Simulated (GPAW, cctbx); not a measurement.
# Cu₃Ge: does the functional change the density? PBE, LDA, RPBE and r²SCAN

Cu₃Ge in the orthorhombic space group Pmmn, with a = 4.238 Å, b = 5.342 Å and c = 4.597 Å. The same cell was run with PBE, LDA, RPBE and r²SCAN in GPAW, and the bars show how far three structure factors of the conventional cell lie from those by PBE. The cell and the atoms were relaxed with PBE first. Core electrons are frozen as in free atoms, for r²SCAN as in those by PBE.

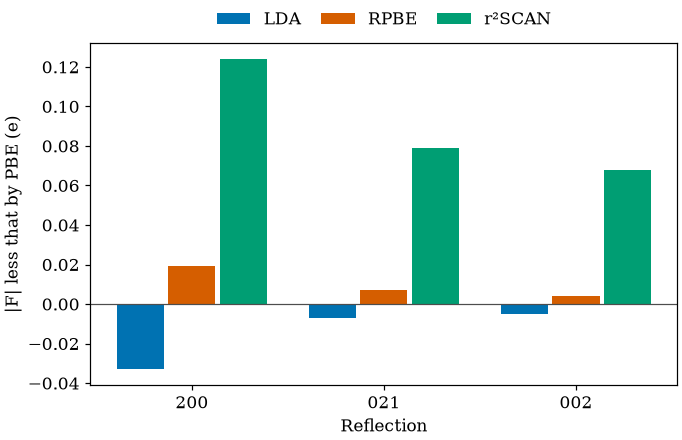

| functional | F(200) (e) | F(021) (e) | F(002) (e) |
| --- | --- | --- | --- |
| PBE | 179.589 | 91.850 | 94.238 |
| LDA | 179.556 | 91.843 | 94.233 |
| RPBE | 179.608 | 91.857 | 94.242 |
| r²SCAN | 179.713 | 91.929 | 94.306 |

The largest difference is 0.124 e, by r²SCAN on 200. For comparison, bonding itself changes |F| of 200 by −1.188 e with PBE, so the choice of functional is a small correction to it. Whether Cu₃Ge takes this structure at room conditions isn't tested here.

Values given without a source come from calculations.

Run times and hardware (Cu3Ge), on shared hosts:

| program | run | level | atoms | k-mesh | cutoff | hardware | runs | wall time |
| --- | --- | --- | --- | --- | --- | --- | --- | --- |
| GPAW | SCF and density | PBE | 8 | 6×5×5 | 450 eV | 4 MPI ranks of Arm Neoverse V1 | 1 | 32 s |
| cctbx | structure factors | – | – | – | – | 1 thread of Arm Neoverse V1 | 3 | 0.29 to 0.31 s each |
| GPAW | SCF and density | LDA | 8 | 6×5×5 | 450 eV | 4 MPI ranks of Arm Neoverse V1 | 1 | 33 s |
| GPAW | SCF and density | RPBE | 8 | 6×5×5 | 450 eV | 4 MPI ranks of Arm Neoverse V1 | 1 | 32 s |
| GPAW | SCF and density | r2SCAN | 8 | 6×5×5 | 450 eV | 4 MPI ranks of Arm Neoverse V1 | 1 | 76 s |

Each time is that of one step. Some steps read the files of earlier runs, which need not all be listed here.
